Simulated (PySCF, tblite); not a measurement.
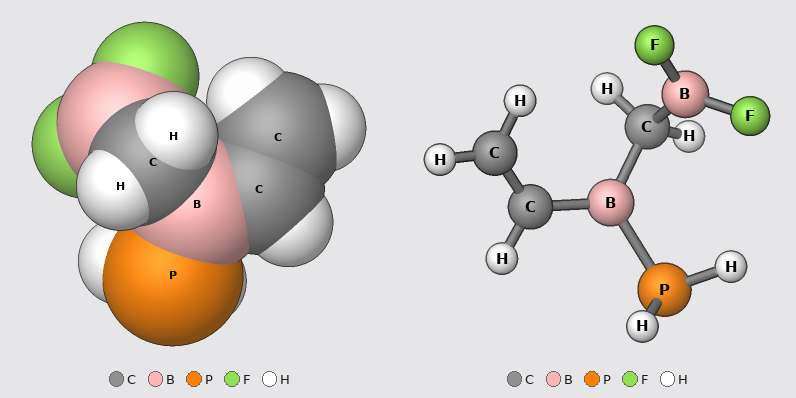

Both panels show the same species.

Computed geometry: GFN2-xTB optimisation. A GFN2-xTB frequency run at this geometry shows a minimum.

Count the atoms of each element.

C₃H₇B₂F₂P, 15 atoms: 3 carbon, 7 hydrogen, 2 boron, 2 fluorine and 1 phosphorus.

Name functional groups in it.

Among them: alkene.

How many bonds of each kind are drawn?

5 C–H, 3 C–B, 2 B–F, 2 P–H, 1 C–C, 1 B–P.

Give the symmetry (Schoenflies symbol).

C1.

Write the SMILES.

C=CB(P)CB(F)F

More results for the same structure follow; atom numbers are the same in all pictures, views and colours differ.

Bond orders

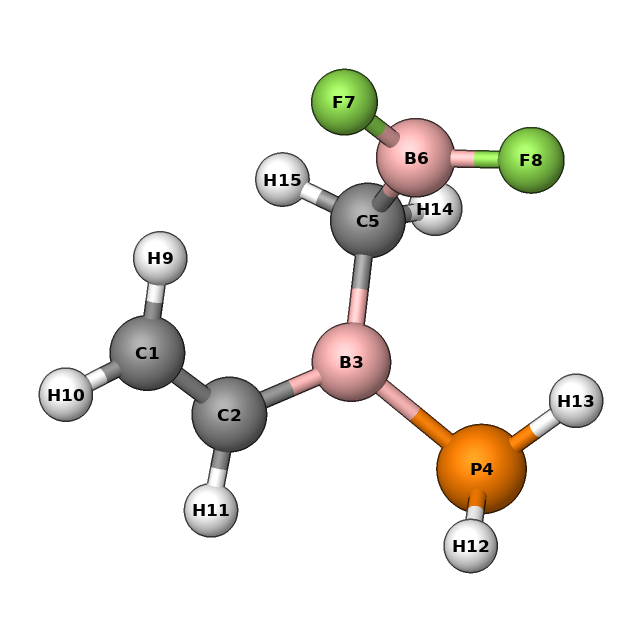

Every bond is drawn as one stick. A GFN2-xTB frequency run at this geometry shows a minimum. Level of theory: PBE0/pcSseg-1 (PySCF 2.14.0).

Which bond has the highest Mayer bond order?

C1–C2, 1.94, at a length of 1.333 Å.

List the Mayer bond orders of C1–C2, C1–H9, C1–H10, C2–B3, C2–H11, B3–P4, B3–C5, P4–H12, P4–H13, C5–B6, C5–H14, C5–H15, B6–F7, B6–F8.

| bond | Mayer order | length (Å) |
| --- | --- | --- |
| C1–C2 | 1.94 | 1.333 |
| C1–H9 | 0.94 | 1.078 |
| C1–H10 | 0.95 | 1.079 |
| C2–B3 | 1.02 | 1.545 |
| C2–H11 | 0.94 | 1.087 |
| B3–P4 | 1.17 | 1.885 |
| B3–C5 | 1.00 | 1.596 |
| P4–H12 | 0.94 | 1.383 |
| P4–H13 | 0.94 | 1.382 |
| C5–B6 | 0.97 | 1.566 |
| C5–H14 | 0.93 | 1.091 |
| C5–H15 | 0.93 | 1.088 |
| B6–F7 | 1.09 | 1.321 |
| B6–F8 | 1.10 | 1.321 |

NMR shielding

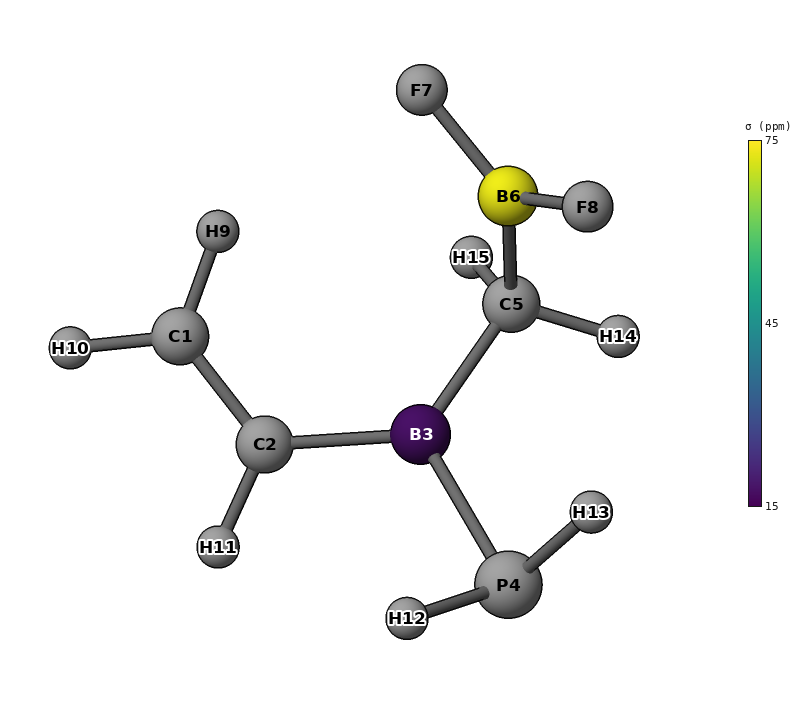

Atoms are coloured by their isotropic NMR shieldings (B only, the others grey). A GFN2-xTB frequency run at this geometry shows a minimum. Properties computed with GIAO PBE0/pcSseg-1 NMR shielding, non-relativistic, gas phase (PySCF 2.14.0).

Give the isotropic NMR shieldings of the B atoms atom by atom.

| atom | σ (ppm) |
| --- | --- |
| B3 | 17.8 |
| B6 | 72.9 |

Dipole moment

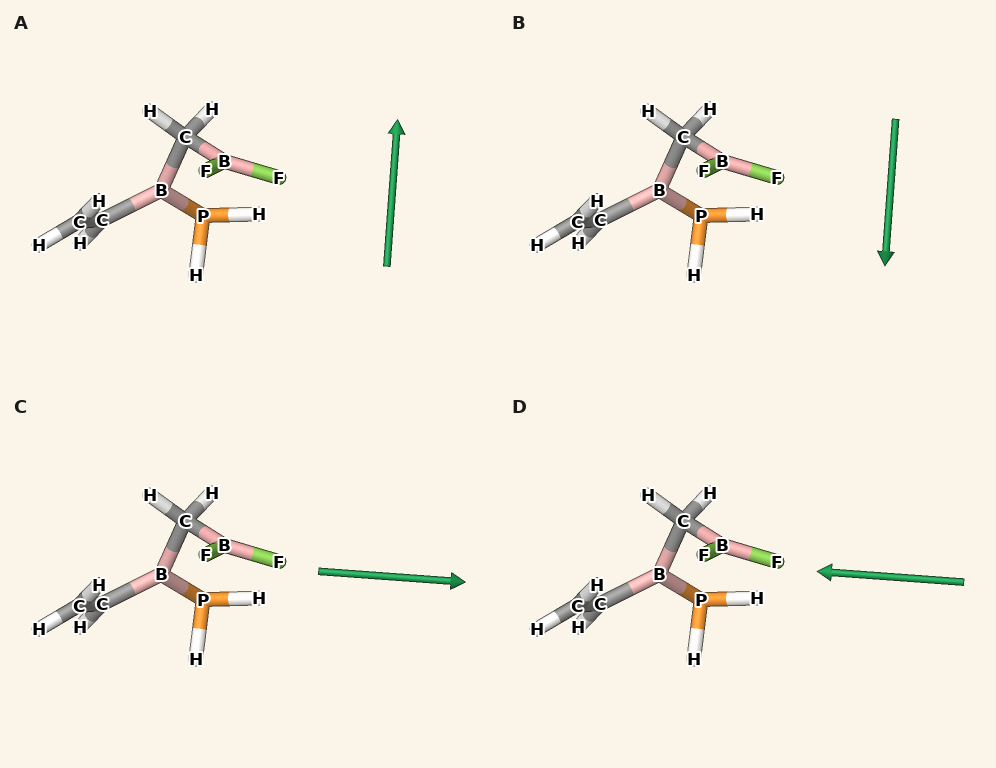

The same molecule four times, each with an arrow. A GFN2-xTB frequency run at this geometry shows a minimum. Method: PBE0/pcSseg-1, gas phase (PySCF 2.14.0).

Which arrow points along the dipole moment, from the negative to the positive end?

D. The dipole moment is 1.27 D.

The geometry is semi-empirical. Around B, P such bond lengths and angles can be off by a tenth of an ångström or more and by several degrees, and values that hang on the shape move with them.

Wall-clock with 15 atoms in the input: PBE0/pcSseg-1 NMR shielding in PySCF, 57 s, on one thread of Intel Xeon at 2.5 GHz. Time covers all that its run computed. The hosts were shared with other jobs.
